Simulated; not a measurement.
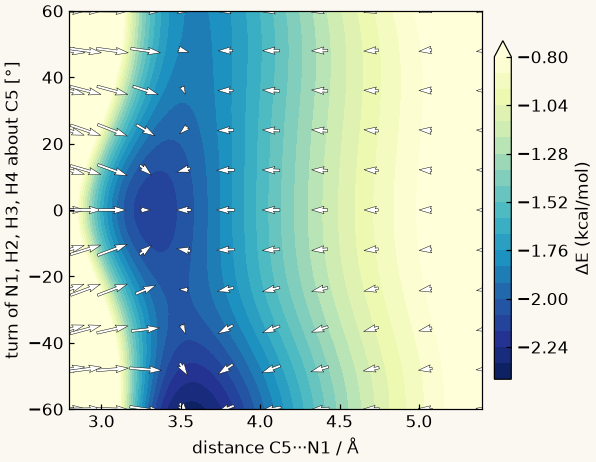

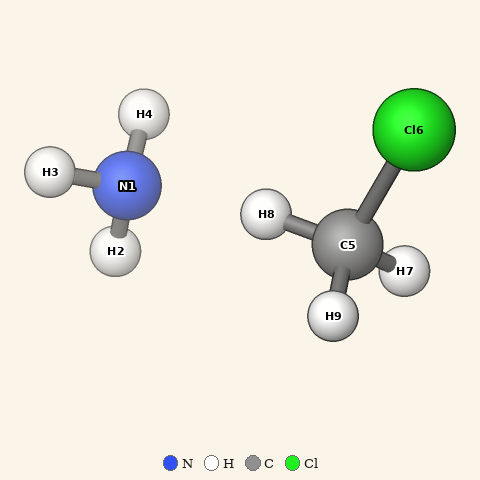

Energy landscape of the pair H₃N···CH₃Cl. 
- The turn is about an axis along (−0.95, 0.30, 0.01) in the frame of the relaxed pair, normal to the line between the partners.
- The first coordinate is: distance C5···N1; the second: turn of N1, H2, H3, H4 about C5.
- Grid: 11 × 11 points.
- Points are written as (first, second).
- Energies are in kcal/mol, from the two partners far apart, frozen as in the relaxed pair, each in its own basis (no counterpoise correction).
- Computed with RKS PBE0-D4/def2-TZVPD.

The picture shows filled contours, arrows along the force (downhill), their lengths compressed, one colour for all values above the top of the scale. Between grid points the surface is interpolated. The second picture is the structure at the lowest point.

### Summarise what can be read from the map.

The lowest grid point is at (3.518 Å, −60°), −2.34 kcal/mol from the two partners far apart, frozen as in the relaxed pair, each in its own basis (no counterpoise correction). It lies at the edge of the scanned range, so the true minimum may lie outside. A higher local minimum lies near (3.279 Å, 0°) (0.22 kcal/mol above the lowest at that grid point). The highest grid point, (2.797 Å, −60°), lies 7.19 kcal/mol above the lowest.

Time for the 121 points that were run: 11 min on 1 thread of Intel(R) Xeon(R) Platinum 8488C (Sapphire Rapids), on a shared host.
